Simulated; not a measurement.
**How settings change the result for Janus WSSe, 2 layers (53 atoms)**

Aim: see how far forces, energy and gap of Janus WSSe, 2 layers (53 atoms) move when the settings change, and what each change costs. A setting counts as converged where the r.m.s. difference of forces stays under 1 % of the r.m.s. force.

Method: Kohn-Sham DFT, PBE+D4, PAW (set soft_2, large core), plane waves.

## 1. Starting point

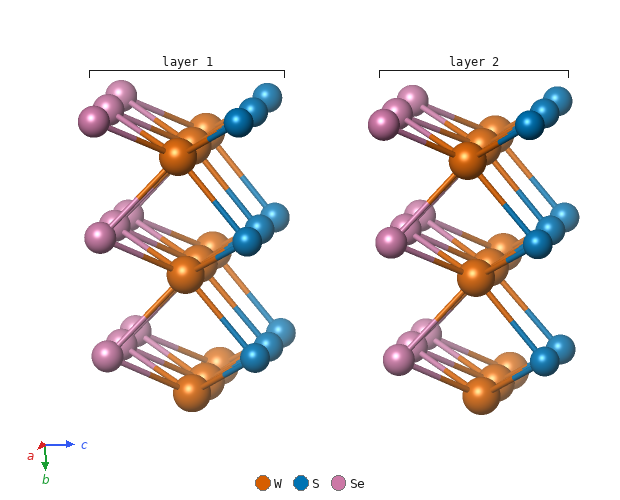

Start, viewed from the side, with the c axis across the page; tungsten orange, sulfur blue, selenium pink.

The cell holds 53 atoms: 18 W, 17 S and 18 Se. Cell: a = 9.467 Å, b = 9.467 Å, c = 23.650 Å, α = 90.0°, β = 90.0°, γ = 120.0°. It derives from WSeS (Janus WSSe). 2 layers of Janus WSSe (a = 3.22 Å), 3 x 3 cells, biaxial strain -2 %, every second layer slid by 0.000 of a1 + 2 a2; facing planes 3.19 Å apart; 14 Å of vacuum; 1 S removed at random; displaced by a Gaussian of 0.02 Å. Regions: layer 1, 27 atoms (9 W, 9 S and 9 Se); layer 2, 26 atoms (9 W, 8 S and 9 Se). Vacuum lies along c.

Before any run, some limits are plain. Beside vacuum, support functions can miss their usual error bounds without a warning. Spin–orbit coupling is left out, which matters for the levels of the heavy elements.

## 2. Plane-wave single point

This run is the reference for what follows, at a cutoff of 420 eV.

The input, input.yaml:

```yaml
crystal:
  lattice:
    - [9.4668, 0.0, 0.0]
    - [-4.7334, 8.19849, 0.0]
    - [0.0, 0.0, 23.65]
  atoms:
    - { symbol: W, position: [0.1076, 0.22004, 0.36799] }
    - { symbol: S, position: [0.21908, 0.10991, 0.43188] }
    - { symbol: Se, position: [0.22104, 0.10824, 0.29539] }
    - { symbol: W, position: [0.11171, 0.55564, 0.36787] }
    - { symbol: S, position: [0.22587, 0.44855, 0.43234] }
    - { symbol: Se, position: [0.21989, 0.44741, 0.29512] }
    - { symbol: W, position: [0.11101, 0.88298, 0.36782] }
    - { symbol: S, position: [0.21725, 0.77692, 0.43113] }
    - { symbol: Se, position: [0.22658, 0.77416, 0.29579] }
    - { symbol: W, position: [0.44426, 0.22418, 0.36865] }
    - { symbol: S, position: [0.55902, 0.11502, 0.43198] }
    - { symbol: Se, position: [0.55631, 0.11254, 0.29666] }
    - { symbol: W, position: [0.44773, 0.55818, 0.36791] }
    - { symbol: S, position: [0.55873, 0.4472, 0.43138] }
    - { symbol: Se, position: [0.55238, 0.44124, 0.29581] }
    - { symbol: W, position: [0.44502, 0.8922, 0.36774] }
    - { symbol: S, position: [0.55391, 0.78036, 0.43287] }
    - { symbol: Se, position: [0.55295, 0.77818, 0.29558] }
    - { symbol: W, position: [0.77665, 0.22046, 0.36844] }
    - { symbol: S, position: [0.88981, 0.10981, 0.43173] }
    - { symbol: Se, position: [0.88685, 0.11087, 0.29631] }
    - { symbol: W, position: [0.78026, 0.55433, 0.36905] }
    - { symbol: S, position: [0.89173, 0.44684, 0.43316] }
    - { symbol: Se, position: [0.88725, 0.44013, 0.29575] }
    - { symbol: W, position: [0.78145, 0.88965, 0.36836] }
    - { symbol: S, position: [0.88876, 0.77675, 0.43377] }
    - { symbol: Se, position: [0.88895, 0.77586, 0.29591] }
    - { symbol: W, position: [0.10923, 0.22009, 0.63827] }
    - { symbol: S, position: [0.22265, 0.11232, 0.70313] }
    - { symbol: Se, position: [0.22405, 0.11442, 0.5677] }
    - { symbol: W, position: [0.10898, 0.55369, 0.63935] }
    - { symbol: S, position: [0.21893, 0.44212, 0.7029] }
    - { symbol: Se, position: [0.21853, 0.44058, 0.5679] }
    - { symbol: W, position: [0.11493, 0.88966, 0.63904] }
    - { symbol: Se, position: [0.21638, 0.77723, 0.5668] }
    - { symbol: W, position: [0.43922, 0.22091, 0.63927] }
    - { symbol: S, position: [0.55309, 0.11172, 0.70423] }
    - { symbol: Se, position: [0.56091, 0.11599, 0.56644] }
    - { symbol: W, position: [0.44811, 0.56065, 0.64001] }
    - { symbol: S, position: [0.55369, 0.44375, 0.70308] }
    - { symbol: Se, position: [0.55325, 0.44456, 0.56778] }
    - { symbol: W, position: [0.44486, 0.88913, 0.63876] }
    - { symbol: S, position: [0.55641, 0.78056, 0.70596] }
    - { symbol: Se, position: [0.55639, 0.77711, 0.56706] }
    - { symbol: W, position: [0.78115, 0.22406, 0.6393] }
    - { symbol: S, position: [0.88903, 0.11009, 0.7039] }
    - { symbol: Se, position: [0.88986, 0.11218, 0.56745] }
    - { symbol: W, position: [0.78002, 0.55572, 0.64031] }
    - { symbol: S, position: [0.889, 0.44749, 0.70464] }
    - { symbol: Se, position: [0.89033, 0.44633, 0.56772] }
    - { symbol: W, position: [0.77803, 0.89077, 0.63873] }
    - { symbol: S, position: [0.8895, 0.77974, 0.70446] }
    - { symbol: Se, position: [0.89118, 0.77851, 0.5682] }
kpoints:
  mp_grid: { grid: [2, 2, 1] }
hamiltonian:
  xc: pbe
  dispersion: d4
  pseudopotentials: { kind: paw, core: large }
scf:
  occupations: { method: fermi_dirac, width: 0.025 }
output:
  forces: true
  populations: true
  dos:
    method: { smearing: { sigma: 0.1 } }
    de: 0.1
    projected:
      site_lists:
        S: [S]
        Se: [Se]
        W: [W]
        layer_1: [0, 1, 2, 3, 4, 5, 6, 7, 8, 9, 10, 11, 12, 13, 14, 15, 16, 17, 18, 19, 20, 21, 22, 23, 24, 25, 26]
        layer_2: [27, 28, 29, 30, 31, 32, 33, 34, 35, 36, 37, 38, 39, 40, 41, 42, 43, 44, 45, 46, 47, 48, 49, 50, 51, 52]
  eigenvalues: true
  write_density: true
  write_potential: true
  volumetric_format: npy
```

Command:

```bash
$ dft run input.yaml --threads 8 --pin off --max-ram 15872MiB --backend cpu --events-out ev --progress --plain --runs-dir out
```

Numbers of over 12 decimals in the logs are rounded to 6 here.

The program printed:

```text
Engine: dft, x86_64-unknown-linux-gnu
Pseudopotentials: kind: paw
Pseudopotential: W, paw, valence charge 14, recommended cutoff 420 eV (normal), W.paw
Pseudopotential: S, paw, valence charge 6, recommended cutoff 420 eV (normal), S.paw
Pseudopotential: Se, paw, valence charge 6, recommended cutoff 420 eV (normal), Se.paw#standard-large-core
[... 5 lines on functional and potentials left out ...]
Crystal: 53 atoms, lattice volume = 1835.558 Å³
Basis set: ecut = 420 eV, 35971 PW (Γ), exchange–correlation on 128×128×320 points (8 copies of the dense FFT grid, shifted against one another)
Bands: 284, of which v1, the nominal top of the filled ones, is band 231 counted from 1 (230 counted from 0)
Symmetry: 1 space group operations
Space group: P1 (ITA 1), of the structure as read, at distance tolerance 1.2e-4 Å
k-points: 4
[... 7 lines on functional and potentials left out ...]
Initial density: superposition of atomic densities (neutral atoms: chi_scale 0, normalization atom)
Initial wavefunctions: pseudopotential atomic-orbital guess
Functional: x = pbe(κ = 0.804, μ = 0.219515), c = pbe(β = 0.066725)
SCF iter   1: F=—  HF=-248729.276105 eV  |F-HF|=—  |Δ(HF+E_count)|=         —  Δρ=3.00e-2  dr2=2.71e1  ethr=3.10e-3  ⟨swp⟩=9.0  Hψ=6114  notcnv=0
preconditioner: auto → Resta (q_TF=auto, 2.168 Å⁻¹)  ε∞=4.3  [insulator: Δε(μ)=1.080 eV  Ē_g=8.567 eV  σ=0.025 eV  W_gap=1.00  n_scr=310 (ndim 8)  ℏωp=15.5 eV  f_vac=0.446  D(μ)=0.00/eV (n_scr^D=0)  ε∞_Penn≈4.3  vacuum switching on, ρ_ref=5.3e-3 e/Å³]
SCF iter   2: F=—  HF=-248723.215757 eV  |F-HF|=—  |Δ(HF+E_count)|=    6.06e0  Δρ=1.51e-2  dr2=5.42e0  ethr=3.10e-3  ⟨swp⟩=3.0  Hψ=1854  notcnv=0  defer=177
SCF iter   3: F=—  HF=-248722.316450 eV  |F-HF|=—  |Δ(HF+E_count)|=   8.99e-1  Δρ=6.31e-3  dr2=2.82e0  ethr=1.17e-3  ⟨swp⟩=4.2  Hψ=2910  notcnv=0  defer=176
SCF iter   4: F=—  HF=-248722.000217 eV  |F-HF|=—  |Δ(HF+E_count)|=   3.16e-1  Δρ=2.63e-3  dr2=2.94e-1  ethr=6.11e-4  ⟨swp⟩=4.2  Hψ=2864  notcnv=0  defer=184
SCF iter   5: F=—  HF=-248721.985977 eV  |F-HF|=—  |Δ(HF+E_count)|=   1.42e-2  Δρ=1.73e-3  dr2=1.85e-1  ethr=6.37e-5  ⟨swp⟩=4.2  Hψ=1988  notcnv=0  defer=184
SCF iter   6: F=—  HF=-248721.977104 eV  |F-HF|=—  |Δ(HF+E_count)|=   8.87e-3  Δρ=6.41e-4  dr2=2.28e-2  ethr=4.00e-5  ⟨swp⟩=3.2  Hψ=1296  notcnv=0  defer=184
SCF iter   7: F=—  HF=-248721.978282 eV  |F-HF|=—  |Δ(HF+E_count)|=   1.18e-3  Δρ=3.28e-4  dr2=3.98e-3  ethr=4.95e-6  ⟨swp⟩=2.8  Hψ=1435  notcnv=0  defer=184
SCF iter   8: F=—  HF=-248721.979815 eV  |F-HF|=—  |Δ(HF+E_count)|=   1.53e-3  Δρ=1.79e-4  dr2=1.60e-3  ethr=8.61e-7  ⟨swp⟩=3.0  Hψ=1710  notcnv=0  defer=184
SCF iter   9: F=—  HF=-248721.979954 eV  |F-HF|=—  |Δ(HF+E_count)|=   1.38e-4  Δρ=5.41e-5  dr2=8.54e-5  ethr=3.47e-7  ⟨swp⟩=2.2  Hψ=1447  notcnv=0  defer=184
SCF iter  10: F=—  HF=-248721.981052 eV  |F-HF|=—  |Δ(HF+E_count)|=   1.10e-3  Δρ=2.46e-5  dr2=1.95e-5  ethr=1.85e-8  ⟨swp⟩=2.5  Hψ=1748  notcnv=0  defer=184
SCF iter  11: F=—  HF=-248721.981061 eV  |F-HF|=—  |Δ(HF+E_count)|=   8.64e-6  Δρ=2.05e-5  dr2=2.55e-5  ethr=4.22e-9  ⟨swp⟩=2.2  Hψ=1585  notcnv=0  defer=184
SCF iter  12: F=—  HF=-248721.981060 eV  |F-HF|=—  |Δ(HF+E_count)|=   7.35e-7  Δρ=5.85e-6  dr2=1.54e-6  ethr=4.22e-9  ⟨swp⟩=2.5  Hψ=1427  notcnv=0  defer=184
SCF iter  13: F=—  HF=-248721.981060 eV  |F-HF|=—  |Δ(HF+E_count)|=   1.37e-7  Δρ=3.77e-6  dr2=7.05e-7  ethr=3.32e-10  ⟨swp⟩=3.0  Hψ=1784  notcnv=0  defer=184
SCF iter  14: F=—  HF=-248721.981060 eV  |F-HF|=—  |Δ(HF+E_count)|=   1.71e-8  Δρ=1.64e-6  dr2=1.31e-7  ethr=1.53e-10  ⟨swp⟩=2.0  Hψ=1397  notcnv=0  defer=184
SCF iter  15: F=-248721.981060 eV  HF=-248721.981060 eV  |F-HF|=2.34e-8  |Δ(HF+E_count)|=   1.53e-8  Δρ=8.86e-7  dr2=3.80e-8  ethr=2.16e-11  ⟨swp⟩=23.8  Hψ=11147  notcnv=0
SCF 1 converged in 15 iterations: F = -248721.981060 eV  dr2 = 3.80e-8
  greatest PAW one-centre occupation: 1.000 electrons in one spin orbital (limit 2), on the W atom at site 41 (counted from 0), in its partial waves of l = 0
SCF converged after 15 iterations
Free energy (F): -248721.981060 eV
Harris-Foulkes:  -248721.981060 eV  (|F-HF|=2.34e-8)
Internal energy: -248721.981060 eV  (E = F + TS)
E sigma→0 (E₀):  -248721.981060 eV
Fermi energy:    4.514608 eV
--- Per-component energies (eV) ---
  E_band       = -6824.095734
  E_kinetic    = 11862.225784
  E_local      = -277680.865094  (includes V_loc(G=0)·N_el)
  E_nonlocal   = 1472.577177
  E_hartree    = 133670.545425
  E_xc         = -9932.200902
  E_vxc        = -7318.847970  (∫ρ·V_xc dr)
  E_paw        = -204020.193679  (= ΣΔE_a)
  E_vpaw       = -2500.270909  (= ΣTr[D̂ρ^β])
  E_aug_tail   = -0.001116  (compensation charges beyond the density's cutoff)
  E_ewald      = 95928.439908
  E_disp       = -22.508564  (pairwise vdW)
  E_smearing   = -0.000000  (= −TS)
  E_closure    = 0.000000  (closes the sum)
  Σ components = -248721.981060   (vs F -248721.981060, Δ=0.00e0)
--- Forces (eV/Å), atoms counted from 1 ---
  atom   1  W      0.64268905     0.87636521    -0.53928243
  atom   2  S      0.19083411    -0.17719739     0.53329324
  atom   3  Se    -0.06859394     0.06939001    -0.32488298
  atom   4  W     -0.15197872    -0.25063843    -0.06899243
  atom   5  S     -0.02419845    -0.43459770     0.33443268
  atom   6  Se     0.64310577    -0.46145491    -0.36250870
  atom   7  W     -0.89684750     0.99116235    -0.58888684
  atom   8  S      0.96119776     0.00049222     1.24728597
  atom   9  Se    -0.58212963     0.28717493    -1.03579646
  atom  10  W      0.00058974    -0.48480279    -0.47702105
  atom  11  S     -0.43634813    -0.30944890     0.96396041
  atom  12  Se    -0.22203846     0.10768709    -1.03073634
  atom  13  W     -0.58361324    -0.22675945    -0.33930816
  atom  14  S     -0.22984759    -0.09835515     1.14142640
[...]
atom  52  S      0.59868797     0.00084037     0.44988071
  atom  53  Se     0.04910724     0.11965623    -0.52713014
  max |Σ_I F_I| component: 8.03e-5 eV/Å
--- Band table (eV) ---
  k-point 0: bands = ["-70.4145", "-70.4054", "-70.4022", "-70.4019", [... 268 levels ...], "7.2148", "7.2246", "7.2879", "7.3403", "7.3549", "7.3681", "7.3921", "7.6706", "7.7340", "7.7576", "7.8232", "7.8750"]
[...]
--- Löwdin populations: 53 sites ---
  site symbol       q [e]
     0      W     13.5748
     1      S      6.1103
     2     Se      6.1042
[...]
52     Se      6.0744
  spilling = 0.009296 (of n_electrons = 462.000000)
```

It took 33 s on 8 threads of Intel Xeon Platinum 8488C (Sapphire Rapids), shared host; peak memory 8.9 GiB.

Reading the cycles: dr2 is the Hartree energy of the density residual (eV), the measure of convergence; HF is the Harris–Foulkes estimate of the energy, which meets the free energy F at convergence.

The program notes that potentials were chosen by core size.

Numbers from this run:

```yaml
free_energy: -248721.9811 eV
free_energy_per_atom: -4692.8676 eV/atom
scf_cycles: 15
r_m_s_force_component: 0.5328 eV/Å
longest_force: 1.575 eV/Å
fermi_energy: 4.515 eV
spacing_of_highest_filled_and_lowest_empty_level: 1.069 eV
spilling_of_the_projection: 0.009296
```

The r.m.s. force component of 0.53 eV/Å sets the scale for the differences below.

## 3. Small-core PAW

The potentials are swapped, which tests an error that a higher cutoff doesn't remove. The valence count goes from 462 to 642 electrons, so the frozen core changes too.

This step: Kohn-Sham DFT, PBE+D4, PAW (set soft_2), plane waves.

input.yaml: that of step 2 with these lines changed.

```diff
@@ -12,3 +12,3 @@
   dispersion: d4
-  pseudopotentials: { kind: paw, core: large }
+  pseudopotentials: { kind: paw }
 scf:
@@ -29,4 +29 @@
   eigenvalues: true
-  write_density: true
-  write_potential: true
-  volumetric_format: npy
```

The program printed:

```text
[...]
Crystal: 53 atoms, lattice volume = 1835.558 Å³
Basis set: ecut = 420 eV, 35971 PW (Γ), exchange–correlation on 128×128×320 points (8 copies of the dense FFT grid, shifted against one another)
Bands: 386, of which v1, the nominal top of the filled ones, is band 321 counted from 1 (320 counted from 0)
Symmetry: 1 space group operations
[...]
k-points: 4
[...]
SCF iter   1: F=—  HF=-300757.590195 eV  |F-HF|=—  |Δ(HF+E_count)|=         —  Δρ=4.44e-3  dr2=6.26e-1  ethr=1.77e-3  ⟨swp⟩=8.0  Hψ=6100  notcnv=0  defer=129
[...]
SCF iter  11: F=—  HF=-300757.591529 eV  |F-HF|=—  |Δ(HF+E_count)|=   4.67e-7  Δρ=2.67e-6  dr2=2.89e-7  ethr=1.31e-10  ⟨swp⟩=3.0  Hψ=2349  notcnv=0  defer=231
SCF iter  12: F=-300757.591529 eV  HF=-300757.591529 eV  |F-HF|=3.02e-8  |Δ(HF+E_count)|=   1.23e-7  Δρ=1.60e-6  dr2=7.80e-8  ethr=1.56e-11  ⟨swp⟩=14.2  Hψ=8155  notcnv=0
SCF 1 converged in 12 iterations: F = -300757.591529 eV  dr2 = 7.80e-8
[...]
SCF converged after 12 iterations
Free energy (F): -300757.591529 eV
[...]
Internal energy: -300757.591529 eV  (E = F + TS)
E sigma→0 (E₀):  -300757.591529 eV
Fermi energy:    5.064880 eV
[...]
Σ components = -300757.591529   (vs F -300757.591529, Δ=0.00e0)
--- Forces (eV/Å), atoms counted from 1 ---
  atom   1  W      0.64150992     0.87535149    -0.55160048
  atom   2  S      0.19090894    -0.17706426     0.53191659
  atom   3  Se    -0.06862608     0.06932993    -0.31156309
  atom   4  W     -0.15116820    -0.25004493    -0.08374868
[...]
atom  53  Se     0.04854621     0.11943234    -0.51123850
  max |Σ_I F_I| component: 4.68e-5 eV/Å
--- Band table (eV) ---
[...]
--- Löwdin populations: 53 sites ---
  site symbol       q [e]
     0      W     13.6181
     1      S      6.1095
     2     Se     16.0729
[...]
52     Se     16.0398
  spilling = 0.006397 (of n_electrons = 642.000000)
```

It took 36 s on 8 threads; peak memory 11 GiB; 4.6 min of CPU time.

Forces differ from the reference by 7.2 meV/Å r.m.s., 1.3 % of their size.

## 4. Cutoff 350 eV

The basis is cut, and this run measures the price in accuracy. It goes from 420 to 350 eV.

This step: Kohn-Sham DFT, PBE+D4, PAW (set soft_2, large core), plane waves.

input.yaml: that of step 3 with these lines changed.

```diff
@@ -12,3 +12,3 @@
   dispersion: d4
-  pseudopotentials: { kind: paw }
+  pseudopotentials: { kind: paw, core: large }
 scf:
@@ -19,3 +19,3 @@
   dos:
-    method: { smearing: { sigma: 0.1 } }
+    method: { smearing: { sigma: 0.15 } }
     de: 0.1
@@ -29 +29,3 @@
   eigenvalues: true
+basis:
+  ecutwfc: "350 eV"
```

The program printed:

```text
Warning: basis.ecutwfc = 350 eV is below the records' recommended 420 eV, and the density's cutoff is lower with it unless basis.ecutrho_ratio is high enough to keep the records' density cutoff: compare with a run at a higher cutoff
[...]
Crystal: 53 atoms, lattice volume = 1835.558 Å³
Basis set: ecut = 350 eV, 27295 PW (Γ), exchange–correlation on 120×120×300 points (8 copies of the dense FFT grid, shifted against one another)
Bands: 284, of which v1, the nominal top of the filled ones, is band 231 counted from 1 (230 counted from 0)
Symmetry: 1 space group operations
[...]
k-points: 4
[...]
SCF iter   1: F=—  HF=-248729.108209 eV  |F-HF|=—  |Δ(HF+E_count)|=         —  Δρ=3.00e-2  dr2=2.71e1  ethr=3.10e-3  ⟨swp⟩=9.0  Hψ=6113  notcnv=0
[...]
SCF iter  14: F=—  HF=-248721.813412 eV  |F-HF|=—  |Δ(HF+E_count)|=   1.95e-8  Δρ=2.28e-6  dr2=3.22e-7  ethr=2.07e-10  ⟨swp⟩=2.0  Hψ=1417  notcnv=0  defer=184
SCF iter  15: F=-248721.813412 eV  HF=-248721.813412 eV  |F-HF|=1.59e-8  |Δ(HF+E_count)|=   1.33e-8  Δρ=1.01e-6  dr2=3.65e-8  ethr=2.16e-11  ⟨swp⟩=15.2  Hψ=6909  notcnv=0
SCF 1 converged in 15 iterations: F = -248721.813412 eV  dr2 = 3.65e-8
[...]
SCF converged after 15 iterations
Free energy (F): -248721.813412 eV
[...]
Internal energy: -248721.813412 eV  (E = F + TS)
E sigma→0 (E₀):  -248721.813412 eV
Fermi energy:    4.514757 eV
[...]
Σ components = -248721.813412   (vs F -248721.813412, Δ=0.00e0)
--- Forces (eV/Å), atoms counted from 1 ---
  atom   1  W      0.64300255     0.87677630    -0.53879940
  atom   2  S      0.19078504    -0.17741641     0.53618981
  atom   3  Se    -0.06846686     0.06931976    -0.32849499
  atom   4  W     -0.15190214    -0.25086995    -0.06845713
[...]
atom  53  Se     0.04950198     0.11964103    -0.53062084
  max |Σ_I F_I| component: 5.64e-5 eV/Å
--- Band table (eV) ---
[...]
--- Löwdin populations: 53 sites ---
  site symbol       q [e]
     0      W     13.5749
     1      S      6.1104
     2     Se      6.1042
[...]
52     Se      6.0745
  spilling = 0.009287 (of n_electrons = 462.000000)
```

Run time: 26 s. Hardware: 8 threads; peak memory 7 GiB; 3.2 min of CPU time.

The program notes that the cutoff lies under the one recommended for these potentials.

Forces differ from the reference by 1.6 meV/Å r.m.s., 0.30 % of their size, within a tolerance of 1 %; the energy by +3.2 meV/atom.

(Continued in part 2 of 3.)

[Logs are printed without paths, hosts, clocks, repeated set-up lines and the standing remarks that a program may print on its own settings, such as how far it seeks lower states.]

[Hosts, paths, dates, database ids (printed as entryN), source tags and the programs' standing remarks are cut or masked in the printed files.]
